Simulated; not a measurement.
# Ta2SeO: the cost of one run

Method: DFT PBEsol, scalar-relativistic, plane waves, PAW.

## 1. Starting point

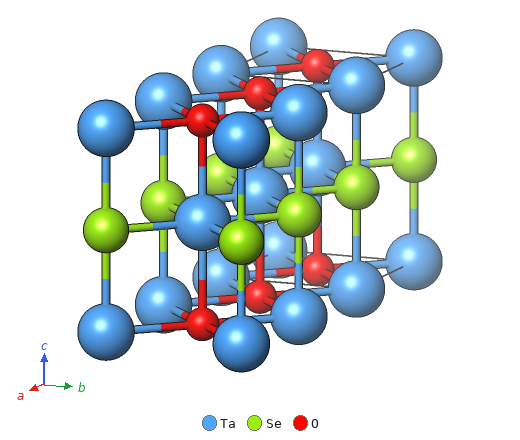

The starting structure, seen slightly off an axis (tantalum blue, selenium green, oxygen red). 3×1×1 cells are drawn. Atoms on the faces are drawn again on the opposite ones.

As a file:

```
CELL_PARAMETERS angstrom
3.38363 0.00000 0.00000
0.00000 3.38363 0.00000
0.00000 0.00000 4.78518
ATOMIC_POSITIONS crystal
Ta 0.00000 0.00000 0.00000
Ta 0.50000 0.50000 0.50000
Se 0.00000 0.00000 0.50000
O 0.50000 0.50000 0.00000
```

This is a trial structure built by rule; it need not be a known or stable form of this composition.

(A quick probe on a coarse mesh, which set the mesh and smearing, is not shown.)

## 3. Coarse relaxation

Input file input.yaml:

```yaml
crystal:
  lattice:
    - [3.3836301622, 0.0, 0.0]
    - [0.0, 3.3836301622, 0.0]
    - [0.0, 0.0, 4.7851756654]
  atoms:
    - { symbol: Ta, position: [0.0, 0.0, 0.0] }
    - { symbol: Ta, position: [0.5, 0.5, 0.5] }
    - { symbol: Se, position: [0.0, 0.0, 0.5] }
    - { symbol: O, position: [0.5, 0.5, 0.0] }
basis:
  ecutwfc: 420
kpoints:
  mp_grid: { grid: [6, 6, 4] }
hamiltonian:
  xc: pbesol
scf:
  occupations: { method: gaussian, width: 0.1 }
output:
  forces: true
  stress: true
  eigenvalues: true
relax:
  adjacent_minimum: "off"
  f_tol: 0.05
  max_steps: 80
  cell: { stress_tol: 0.5 }
```

What time and memory should one allow on 1 thread of an Arm CPU, shared host?

About 20 s, with a peak of 0.36 GiB.
